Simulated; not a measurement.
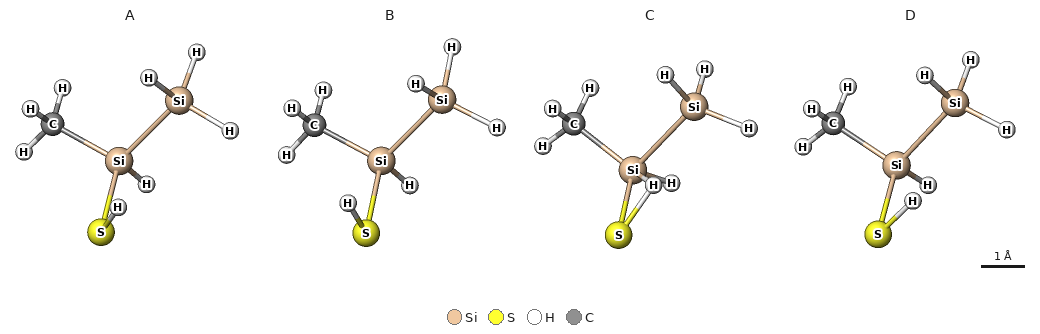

4 geometries from one relaxation of CH₈SSi₂ (started from a transition state, displaced along its imaginary mode), in shuffled order. The picture is a ball-and-stick view, seen at a tilt.

All numbers below come from RKS PBE0-D4/def2-TZVP. Settings: force threshold 0.005 eV/Å; at most 200 steps.

Question: Order the frames from highest to lowest energy.

Answer: C, D, A, B. They are steps 0, 3, 6, 16, at +33.9 kcal/mol, +7.26 kcal/mol, +0.89 kcal/mol relative to the last. The largest move after the best rigid fit is that of an H atom, 1.36 Å. By element the largest moves are H 1.36 Å, Si 0.30 Å, S 0.23 Å, C 0.07 Å. Some distances before and after: H–Si 2.121 → 3.519 Å, H–Si 1.706 → 2.631 Å, H–S 1.463 → 1.344 Å, Si–Si 2.453 → 2.340 Å. Bond angles that change, for instance: Si–S–H 53.9° → 94.9°, Si–Si–H 93.8° → 111.8°, S–Si–H 116.3° → 103.0°. Among other motions, groups turn about S–Si by about 55°. The energy falls by 33.9 kcal/mol in 15 accepted moves (16 points after the start). The largest force component goes from 1.9 to 0.0011 eV/Å. The line search rejected the trial step at point 12 of the run, counted from 0.

Run time: the PBE0-D4/def2-TZVP run behind this (12 atoms in its input) took 43 s of wall time on 4 threads of Arm Neoverse V2. The command was `dft run in.yaml --threads 4 --pin off --events-out ev --progress --plain --max-ram 9574MiB`. The host was shared, so the time is rough. The program was a development build.
